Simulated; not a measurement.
# C₄H₆F₂Sn: molecular dynamics (part 2 of 2)

The same run, continued: C₄H₆F₂Sn, SMILES C=[CH][Sn]([F])([F])[CH]=C; RKS r2SCAN-d3bj/def2-SVP. The geometry comes from this level: PBE0-D4/def2-TZVP.

Geometry of the input (Å):
```
C  1.6832  0.0361  1.4615
C  1.1282  1.1146  0.9223
Sn -0.0948  0.9956  -0.7855
F  -1.2949  2.4885  -0.7105
F  0.9170  1.4086  -2.3603
C  -1.1546  -0.7756  -1.1931
C  -1.5308  -1.6042  -0.2268
H  2.3145  0.1036  2.3439
H  1.5474  -0.9616  1.0535
H  1.2901  2.0946  1.3614
H  -1.3826  -1.0009  -2.2307
H  -2.0783  -2.5180  -0.4440
H  -1.3240  -1.4161  0.8230
```

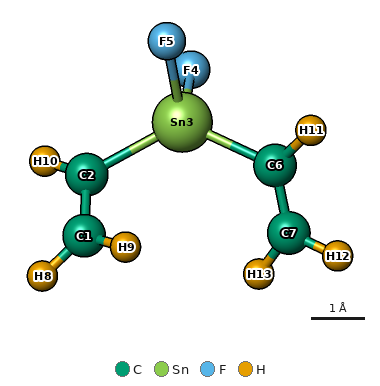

*The geometry at step 13 of the log (ball-and-stick view, seen at a tilt; atoms are numbered from 1 in the order of the input).*

## Trajectory as extended XYZ, continued
```
13
Properties=species:S:1:pos:R:3:forces:R:3 step=6 time_fs=6.0 energy=-15500.23841 temperature=483.3
C     1.6573    0.0577    1.4104    0.6328  -2.3188   1.0259
C     1.1613    1.1514    0.8986   -0.8514   1.3208  -0.7470
Sn   -0.1053    0.9840   -0.7674    0.9261   1.2846  -0.9641
F    -1.2800    2.5221   -0.7220   -0.1404   0.0823   0.0519
F     0.9389    1.3944   -2.3870   -0.3157  -0.1530   0.4515
C    -1.1495   -0.7293   -1.1910   -0.2278  -1.6657  -0.6645
C    -1.5005   -1.6203   -0.2441   -0.0081   0.7141  -0.9031
H     2.1861    0.0277    2.3747    0.2242   0.1299  -0.1578
H     1.5112   -0.9418    0.9466    0.0459   0.3821   0.1605
H     1.2882    2.1276    1.3588    0.0346   0.2803   0.1937
H    -1.2793   -1.1023   -2.2348   -0.0401   0.7933   0.3471
H    -2.0355   -2.4880   -0.6833    0.2601  -0.1157   1.2254
H    -1.2732   -1.3733    0.8063   -0.5401  -0.7344  -0.0196
13
Properties=species:S:1:pos:R:3:forces:R:3 step=7 time_fs=7.0 energy=-15500.16861 temperature=435.4
C     1.6560    0.0548    1.4063    0.0835  -1.6261   0.3275
C     1.1644    1.1657    0.8935   -0.7130  -0.8112  -1.0489
Sn   -0.1068    0.9823   -0.7646    0.9914   1.4762  -1.1071
F    -1.2779    2.5280   -0.7238   -0.1004   0.0083   0.0540
F     0.9423    1.3919   -2.3910   -0.3983  -0.1933   0.5696
C    -1.1497   -0.7259   -1.1967    0.0456  -1.0591   1.6842
C    -1.4956   -1.6220   -0.2483    0.0747   0.9710  -1.0903
H     2.1659    0.0192    2.3685    0.4218   0.1005   0.1481
H     1.5044   -0.9392    0.9274    0.0732   0.4404   0.2243
H     1.2836    2.1037    1.3468    0.2112   1.6559   0.8552
H    -1.2548   -1.0845   -2.1799   -0.3356   0.0458  -1.8893
H    -2.0198   -2.4837   -0.6877    0.1157  -0.3792   1.0765
H    -1.2812   -1.3885    0.7997   -0.4700  -0.6292   0.1962
13
Properties=species:S:1:pos:R:3:forces:R:3 step=8 time_fs=8.0 energy=-15500.00299 temperature=333.5
C     1.6548    0.0507    1.4025   -0.3766  -0.7477  -0.2285
C     1.1670    1.1794    0.8875   -0.4955  -2.3879  -1.0878
Sn   -0.1083    0.9807   -0.7619    1.0346   1.6626  -1.2395
F    -1.2758    2.5340   -0.7256   -0.0600  -0.0671   0.0548
F     0.9455    1.3894   -2.3948   -0.4753  -0.2320   0.6773
C    -1.1499   -0.7235   -1.2010    0.2691  -0.3536   3.9167
C    -1.4907   -1.6229   -0.2533    0.1305   1.1315  -1.1235
H     2.1497    0.0117    2.3637    0.5613   0.0647   0.3798
H     1.4982   -0.9323    0.9104    0.0798   0.3420   0.2186
H     1.2810    2.0957    1.3430    0.3102   2.4533   1.2614
H    -1.2335   -1.0662   -2.1432   -0.5534  -0.7264  -4.0540
H    -2.0030   -2.4831   -0.6819   -0.0509  -0.6647   0.8383
H    -1.2936   -1.4096    0.7949   -0.3738  -0.4749   0.3866
13
Properties=species:S:1:pos:R:3:forces:R:3 step=9 time_fs=9.0 energy=-15500.02607 temperature=349.1
C     1.6533    0.0459    1.3985   -0.6469   0.1692  -0.4793
C     1.1692    1.1911    0.8806   -0.1628  -2.6390  -0.5523
Sn   -0.1097    0.9793   -0.7592    1.0639   1.8604  -1.3601
F    -1.2738    2.5399   -0.7274   -0.0187  -0.1423   0.0541
F     0.9484    1.3867   -2.3983   -0.5480  -0.2696   0.7745
C    -1.1499   -0.7213   -1.2021    0.2912  -0.2398   4.0626
C    -1.4857   -1.6229   -0.2593    0.1028   1.0640  -0.9332
H     2.1389    0.0048    2.3625    0.5874   0.0325   0.4193
H     1.4929   -0.9222    0.8954    0.0654   0.1149   0.1476
H     1.2813    2.1112    1.3512    0.2562   2.0154   1.0574
H    -1.2175   -1.0549   -2.1452   -0.5457  -0.8103  -4.2316
H    -1.9867   -2.4888   -0.6681   -0.1747  -0.8592   0.5782
H    -1.3096   -1.4354    0.7939   -0.2701  -0.2962   0.4628
13
Properties=species:S:1:pos:R:3:forces:R:3 step=10 time_fs=10.0 energy=-15500.21906 temperature=469.4
C     1.6513    0.0413    1.3941   -0.7147   1.0100  -0.4067
C     1.1712    1.2008    0.8733    0.2189  -1.8908   0.3977
Sn   -0.1110    0.9780   -0.7567    1.0826   2.0680  -1.4689
F    -1.2718    2.5458   -0.7291    0.0226  -0.2160   0.0521
F     0.9511    1.3838   -2.4013   -0.6160  -0.3057   0.8614
C    -1.1496   -0.7193   -1.2000    0.1870  -0.7459   1.8761
C    -1.4806   -1.6220   -0.2660   -0.0579   0.6629  -0.5106
H     2.1338   -0.0018    2.3654    0.4925   0.0095   0.2366
H     1.4881   -0.9109    0.8819    0.0370  -0.1714   0.0386
H     1.2841    2.1460    1.3696    0.1009   0.7079   0.3848
H    -1.2067   -1.0513   -2.1878   -0.3897  -0.1711  -2.1893
H    -1.9721   -2.5027   -0.6487   -0.1948  -0.8488   0.3581
H    -1.3282   -1.4639    0.7972   -0.1685  -0.1086   0.3700
13
Properties=species:S:1:pos:R:3:forces:R:3 step=11 time_fs=11.0 energy=-15500.27086 temperature=505.5
C     1.6487    0.0375    1.3893   -0.6457   1.6725  -0.1476
C     1.1734    1.2089    0.8663    0.5384  -1.0071   1.3238
Sn   -0.1122    0.9769   -0.7543    1.0884   2.2648  -1.5669
F    -1.2698    2.5515   -0.7309    0.0622  -0.2873   0.0495
F     0.9534    1.3808   -2.4039   -0.6772  -0.3387   0.9380
C    -1.1492   -0.7179   -1.1964    0.1193  -1.1916  -0.7152
C    -1.4755   -1.6206   -0.2732   -0.3514  -0.0625   0.0712
H     2.1333   -0.0083    2.3705    0.3217  -0.0032  -0.0866
H     1.4838   -0.9013    0.8687    0.0097  -0.4117  -0.0572
H     1.2879    2.1875    1.3916   -0.0495  -0.6117  -0.3250
H    -1.1996   -1.0494   -2.2513   -0.2514   0.4868   0.1934
H    -1.9593   -2.5248   -0.6259   -0.0975  -0.5957   0.1952
H    -1.3484   -1.4935    0.8041   -0.0670   0.0853   0.1274
13
Properties=species:S:1:pos:R:3:forces:R:3 step=12 time_fs=12.0 energy=-15500.12846 temperature=413.8
C     1.6456    0.0350    1.3845   -0.5308   2.0637   0.1010
C     1.1760    1.2162    0.8604    0.7390  -0.4460   1.9700
Sn   -0.1133    0.9760   -0.7520    1.0823   2.4314  -1.6488
F    -1.2677    2.5572   -0.7326    0.0984  -0.3540   0.0470
F     0.9554    1.3776   -2.4060   -0.7295  -0.3667   1.0029
C    -1.1487   -0.7175   -1.1934    0.1180  -1.2853  -2.5303
C    -1.4708   -1.6192   -0.2802   -0.7121  -0.9659   0.6975
H     2.1359   -0.0148    2.3748    0.1410  -0.0072  -0.4173
H     1.4795   -0.8957    0.8550    0.0007  -0.5021  -0.0822
H     1.2912    2.2232    1.4106   -0.1423  -1.4955  -0.8202
H    -1.1949   -1.0428   -2.3130   -0.1724   0.8205   1.7972
H    -1.9475   -2.5525   -0.6012    0.0679  -0.1777   0.0610
H    -1.3693   -1.5223    0.8123    0.0398   0.2846  -0.1777
13
Properties=species:S:1:pos:R:3:forces:R:3 step=13 time_fs=13.0 energy=-15499.94841 temperature=293.7
C     1.6420    0.0342    1.3797   -0.4364   2.1461   0.1958
C     1.1792    1.2232    0.8561    0.8140  -0.2582   2.2906
Sn   -0.1143    0.9752   -0.7499    1.0697   2.5582  -1.7038
F    -1.2656    2.5626   -0.7342    0.1296  -0.4132   0.0451
F     0.9570    1.3743   -2.4077   -0.7715  -0.3887   1.0543
C    -1.1481   -0.7181   -1.1924    0.1427  -1.1430  -3.4957
C    -1.4666   -1.6187   -0.2868   -1.0409  -1.8241   1.2405
H     2.1399   -0.0214    2.3752    0.0041  -0.0038  -0.6445
H     1.4752   -0.8948    0.8404    0.0172  -0.3987  -0.0089
H     1.2932    2.2446    1.4217   -0.1735  -1.8967  -1.0576
H    -1.1919   -1.0284   -2.3576   -0.1320   0.8804   2.6048
H    -1.9350   -2.5820   -0.5759    0.2244   0.2608  -0.0825
H    -1.3897   -1.5484    0.8187    0.1524   0.4810  -0.4381
13
Properties=species:S:1:pos:R:3:forces:R:3 step=14 time_fs=14.0 energy=-15499.86895 temperature=239.8
C     1.6381    0.0351    1.3750   -0.3870   1.9697   0.0997
C     1.1831    1.2299    0.8536    0.7707  -0.3967   2.3001
Sn   -0.1152    0.9747   -0.7479    1.0560   2.6433  -1.7226
F    -1.2634    2.5678   -0.7359    0.1550  -0.4624   0.0438
F     0.9583    1.3707   -2.4088   -0.8024  -0.4047   1.0907
C    -1.1474   -0.7196   -1.1942    0.1552  -0.9314  -3.7765
C    -1.4632   -1.6195   -0.2923   -1.2528  -2.4300   1.5781
H     2.1439   -0.0280    2.3693   -0.0591   0.0048  -0.7097
H     1.4711   -0.8978    0.8258    0.0503  -0.1471   0.1388
H     1.2935    2.2479    1.4227   -0.1507  -1.8643  -1.0522
H    -1.1901   -1.0055   -2.3772   -0.1127   0.7690   2.8321
H    -1.9203   -2.6090   -0.5514    0.3130   0.5899  -0.2506
H    -1.4088   -1.5699    0.8210    0.2645   0.6599  -0.5717
13
Properties=species:S:1:pos:R:3:forces:R:3 step=15 time_fs=15.0 energy=-15499.92918 temperature=279.3
C     1.6339    0.0376    1.3705   -0.3744   1.6426  -0.1393
C     1.1876    1.2364    0.8529    0.6150  -0.8674   1.9940
Sn   -0.1161    0.9744   -0.7460    1.0432   2.6896  -1.7035
F    -1.2611    2.5728   -0.7375    0.1745  -0.5008   0.0432
F     0.9591    1.3669   -2.4093   -0.8225  -0.4147   1.1119
C    -1.1466   -0.7219   -1.1991    0.1367  -0.7396  -3.4067
C    -1.4608   -1.6224   -0.2965   -1.3012  -2.6545   1.6222
H     2.1473   -0.0346    2.3566   -0.0401   0.0159  -0.6023
H     1.4674   -0.9022    0.8125    0.0804   0.1498   0.3006
H     1.2923    2.2333    1.4136   -0.0765  -1.3947  -0.7962
H    -1.1894   -0.9752   -2.3697   -0.1100   0.5334   2.5496
H    -1.9027   -2.6304   -0.5293    0.3088   0.7347  -0.4346
H    -1.4253   -1.5851    0.8177    0.3663   0.8056  -0.5389
13
Properties=species:S:1:pos:R:3:forces:R:3 step=16 time_fs=16.0 energy=-15500.05696 temperature=362.3
C     1.6294    0.0414    1.3658   -0.3720   1.2685  -0.4300
C     1.1926    1.2421    0.8538    0.3529  -1.7145   1.3514
Sn   -0.1169    0.9743   -0.7443    1.0290   2.7029  -1.6536
F    -1.2588    2.5776   -0.7392    0.1885  -0.5290   0.0432
F     0.9595    1.3630   -2.4093   -0.8321  -0.4191   1.1192
C    -1.1456   -0.7247   -1.2066    0.0922  -0.5735  -2.2403
C    -1.4595   -1.6274   -0.2995   -1.1785  -2.4602   1.3464
H     2.1504   -0.0411    2.3382    0.0512   0.0269  -0.3520
H     1.4645   -0.9051    0.8021    0.0895   0.3898   0.4150
H     1.2904    2.2053    1.3969    0.0490  -0.4442  -0.2640
H    -1.1898   -0.9398   -2.3378   -0.1308   0.1762   1.6197
H    -1.8821   -2.6447   -0.5114    0.2132   0.6712  -0.6127
H    -1.4383   -1.5926    0.8094    0.4480   0.9049  -0.3423
13
Properties=species:S:1:pos:R:3:forces:R:3 step=17 time_fs=17.0 energy=-15500.10027 temperature=388.0
C     1.6246    0.0463    1.3608   -0.3363   0.9045  -0.6579
C     1.1979    1.2465    0.8558    0.0061  -2.8365   0.4326
Sn   -0.1175    0.9744   -0.7427    1.0082   2.6897  -1.5885
F    -1.2563    2.5820   -0.7407    0.1982  -0.5489   0.0437
F     0.9595    1.3588   -2.4087   -0.8321  -0.4182   1.1150
C    -1.1446   -0.7281   -1.2160    0.0515  -0.3996  -0.0662
C    -1.4591   -1.6343   -0.3014   -0.9121  -1.8992   0.8092
H     2.1539   -0.0472    2.3164    0.1835   0.0380  -0.0293
H     1.4625   -0.9043    0.7956    0.0673   0.5043   0.4422
H     1.2890    2.1731    1.3776    0.2104   0.8957   0.4889
H    -1.1914   -0.9028   -2.2903   -0.1921  -0.2941  -0.1987
H    -1.8594   -2.6527   -0.4992    0.0454   0.4165  -0.7591
H    -1.4471   -1.5914    0.7977    0.5019   0.9477  -0.0319
13
Properties=species:S:1:pos:R:3:forces:R:3 step=18 time_fs=18.0 energy=-15499.97577 temperature=309.1
C     1.6195    0.0518    1.3553   -0.2068   0.5498  -0.6955
C     1.2032    1.2486    0.8582   -0.3639  -3.6783  -0.4558
Sn   -0.1181    0.9748   -0.7412    0.9746   2.6568  -1.5267
F    -1.2538    2.5862   -0.7423    0.2049  -0.5627   0.0448
F     0.9591    1.3544   -2.4075   -0.8240  -0.4126   1.1014
C    -1.1435   -0.7317   -1.2255    0.0465  -0.2480   2.8367
C    -1.4595   -1.6428   -0.3026   -0.5628  -1.1134   0.1685
H     2.1592   -0.0531    2.2943    0.3032   0.0545   0.2616
H     1.4611   -0.8987    0.7934    0.0125   0.4627   0.3683
H     1.2896    2.1495    1.3630    0.3518   2.0966   1.1584
H    -1.1949   -0.8685   -2.2447   -0.3009  -0.7669  -2.7014
H    -1.8362   -2.6566   -0.4944   -0.1585   0.0372  -0.8471
H    -1.4510   -1.5812    0.7857    0.5233   0.9243   0.2868
13
Properties=species:S:1:pos:R:3:forces:R:3 step=19 time_fs=19.0 energy=-15499.87321 temperature=249.1
C     1.6142    0.0579    1.3492    0.0744   0.1633  -0.4417
C     1.2082    1.2477    0.8602   -0.6715  -3.3665  -0.8408
Sn   -0.1187    0.9753   -0.7398    0.9259   2.6113  -1.4792
F    -1.2511    2.5902   -0.7439    0.2094  -0.5718   0.0458
F     0.9583    1.3497   -2.4058   -0.8097  -0.4032   1.0790
C    -1.1424   -0.7356   -1.2327    0.0378  -0.2687   4.7988
C    -1.4603   -1.6522   -0.3037   -0.2180  -0.3199  -0.3493
H     2.1674   -0.0584    2.2747    0.3510   0.0849   0.4179
H     1.4599   -0.8887    0.7947   -0.0686   0.2692   0.2044
H     1.2936    2.1459    1.3595    0.3930   2.3160   1.2724
H    -1.2012   -0.8415   -2.2250   -0.3888  -0.9978  -4.3298
H    -1.8146   -2.6602   -0.4976   -0.3450  -0.3377  -0.8514
H    -1.4499   -1.5621    0.7765    0.5100   0.8208   0.4738
13
Properties=species:S:1:pos:R:3:forces:R:3 step=20 time_fs=20.0 energy=-15500.00857 temperature=333.4
C     1.6090    0.0640    1.3427    0.5188  -0.2956   0.1062
C     1.2127    1.2442    0.8616   -0.8898  -1.7233  -0.6269
Sn   -0.1191    0.9761   -0.7386    0.8644   2.5588  -1.4478
F    -1.2484    2.5938   -0.7454    0.2115  -0.5773   0.0458
F     0.9570    1.3449   -2.4035   -0.7903  -0.3907   1.0481
C    -1.1413   -0.7396   -1.2360   -0.0863  -0.4842   4.0442
C    -1.4613   -1.6618   -0.3051    0.0422   0.2662  -0.5763
H     2.1790   -0.0629    2.2590    0.2943   0.1326   0.3958
H     1.4580   -0.8760    0.7979   -0.1624  -0.0308  -0.0126
H     1.3013    2.1644    1.3682    0.3171   1.3689   0.7416
H    -1.2113   -0.8240   -2.2467   -0.3226  -0.9025  -3.3915
H    -1.7963   -2.6670   -0.5091   -0.4575  -0.5442  -0.7524
H    -1.4440   -1.5351    0.7717    0.4608   0.6220   0.4257
```

## Summary

- outcome: finished
- mean temperature over the second half: 349 K
- trajectory: 20 steps, 20 fs
- ensemble: nvt_nose_hoover
- temperature in the input: 700 K
- time step: 1 fs
- potential energy (last step): −15500.0086 eV
- mean-field energy (last step): −15499.9176 eV
- dispersion energy (last step): −0.0910 eV
- SCF solution under orbital rotations (last step): stable
- largest force (length of the vector) (last step): 4.074 eV/Å
- dipole moment (last step): 5.85 D
- wall time: 1.9 min (CPU time 7.2 min)
- peak memory: 0.25 GiB

## Notes

Warnings of the run: the dispersion correction has no parameters fitted for this combination and takes those fitted for r2SCAN with other terms. So short a trajectory is not equilibrated. The mean temperature stays far from the 700 K of the thermostat over the second half: the run isn't equilibrated.

Hardware: 4 threads of AMD EPYC 7R43. The host was shared, and the program was a development build.
